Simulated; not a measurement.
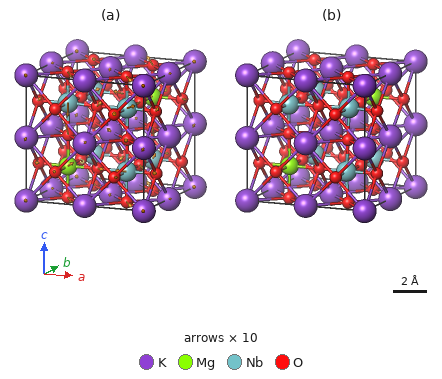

The structure of a defect cell of composition K₈Mg₂Nb₆O₂₄ before (left) and after (right) a relaxation, at one scale. The orange arrows give the displacements, magnified 10 times.

The picture is a ball-and-stick view of the cell of the calculation, seen slightly off an axis.

All numbers below come from DFT, PBEsol, PAW, plane waves.

The input:
```yaml
crystal:
  lattice:
    - [7.972960, 0.000000, 0.000000]
    - [0.000000, 7.972960, 0.000000]
    - [0.000000, 0.000000, 7.972960]
  atoms:
    - { symbol: K, position: [0.999585, 0.003366, 0.998933] }
    - { symbol: K, position: [0.001682, 0.999892, 0.502760] }
    - { symbol: K, position: [0.997575, 0.500554, 0.999024] }
    - { symbol: K, position: [0.999344, 0.500212, 0.499764] }
    - { symbol: K, position: [0.497428, 0.000199, 0.998859] }
    - { symbol: K, position: [0.497171, 0.998912, 0.496493] }
    - { symbol: K, position: [0.499004, 0.502442, 0.002053] }
    - { symbol: K, position: [0.503017, 0.499144, 0.497346] }
    - { symbol: Mg, position: [0.246670, 0.251536, 0.247642], spin: 0.143 }
    - { symbol: Mg, position: [0.749691, 0.747479, 0.747860], spin: 0.143 }
    - { symbol: Nb, position: [0.248517, 0.246956, 0.753975] }
    - { symbol: Nb, position: [0.252854, 0.748215, 0.247581] }
    - { symbol: Nb, position: [0.250509, 0.750539, 0.748386] }
    - { symbol: Nb, position: [0.746221, 0.248956, 0.246565] }
    - { symbol: Nb, position: [0.749390, 0.254481, 0.750946] }
    - { symbol: Nb, position: [0.751172, 0.748260, 0.252092] }
    - { symbol: O, position: [0.245200, 0.248846, 0.999097], spin: 0.143 }
    - { symbol: O, position: [0.251758, 0.248159, 0.496943], spin: 0.143 }
    - { symbol: O, position: [0.247826, 0.748452, 0.998585] }
    - { symbol: O, position: [0.249770, 0.752259, 0.498857] }
    - { symbol: O, position: [0.745140, 0.253762, 0.001580] }
    - { symbol: O, position: [0.751514, 0.253812, 0.499655] }
    - { symbol: O, position: [0.752133, 0.752880, 0.997262], spin: 0.143 }
    - { symbol: O, position: [0.749335, 0.748241, 0.501778], spin: 0.143 }
    - { symbol: O, position: [0.000013, 0.249170, 0.251079], spin: 0.143 }
    - { symbol: O, position: [0.996125, 0.246099, 0.747816] }
    - { symbol: O, position: [0.997412, 0.751261, 0.248535] }
    - { symbol: O, position: [0.000886, 0.750247, 0.749750], spin: 0.143 }
    - { symbol: O, position: [0.501422, 0.250514, 0.249352], spin: 0.143 }
    - { symbol: O, position: [0.496364, 0.247043, 0.746344] }
    - { symbol: O, position: [0.501388, 0.756036, 0.250956] }
    - { symbol: O, position: [0.500310, 0.749137, 0.749573], spin: 0.143 }
    - { symbol: O, position: [0.248626, 0.997446, 0.249159], spin: 0.143 }
    - { symbol: O, position: [0.247709, 0.999656, 0.750044] }
    - { symbol: O, position: [0.248243, 0.501960, 0.253235], spin: 0.143 }
    - { symbol: O, position: [0.250679, 0.498661, 0.750318] }
    - { symbol: O, position: [0.750062, 0.998515, 0.248218] }
    - { symbol: O, position: [0.750059, 0.997691, 0.748424], spin: 0.143 }
    - { symbol: O, position: [0.749859, 0.497580, 0.251948] }
    - { symbol: O, position: [0.751860, 0.499835, 0.752212], spin: 0.143 }
  symmetry: { detect: false }
kpoints:
  mp_grid: { grid: [1, 1, 1], shift: [0.25, 0.25, 0.25] }
hamiltonian:
  xc: pbesol
magnetization:
  spin_polarized: true
  initial_magnetization: 2
  spin_locking: { lock_magnetization: hard }
scf:
  occupations: { method: fermi_dirac, width: 0.01 }
relax:
  f_tol: 0.03
  max_steps: 80
  escape_saddle: false
  adjacent_minimum: "off"
output:
  forces: true
  eigenvalues: true
  populations: true
```

Command:
```bash
dft run in.yaml --threads 8 --pin off --max-ram 118750MiB --runs-dir r --events-out ev --progress --plain --backend cuda --devices 0, --max-vram 170GiB
```

### Describe what moved and what it gained.

The largest move is that of O18, 0.099 Å along [−1 0 3]. Largest moves by element: O 0.099 Å, Nb 0.093 Å, Mg 0.050 Å, K 0.037 Å. The cell stays as it was. Among the contacts that change: Nb11–O18 2.049 → 1.862 Å, Nb13–O32 1.992 → 1.865 Å, Nb15–O40 1.956 → 1.837 Å, Nb14–O29 1.952 → 1.837 Å. Among the angles between lasting bonds that change: O21–Nb15–O22 179.4° → 173.2°, O18–Nb11–O30 87.5° → 92.1°, O17–Nb11–O30 92.5° → 88.0°. Over 16 accepted moves (20 points after the start) the energy falls by 0.851 eV per cell of the calculation. The largest force component goes from 2.1 to 0.0081 eV/Å. The line search rejected the trial steps at points 12, 15, 17, 19 of the run. The program noted that the starting moments weren't kept. The run took 19 s on 1 × NVIDIA GB200 with 8 threads of Arm Neoverse-V2, peak memory 1.7 GiB.

Limits of the set-up: the periodic images lie only 8.0 Å apart, so the values are limited by the cell's size.
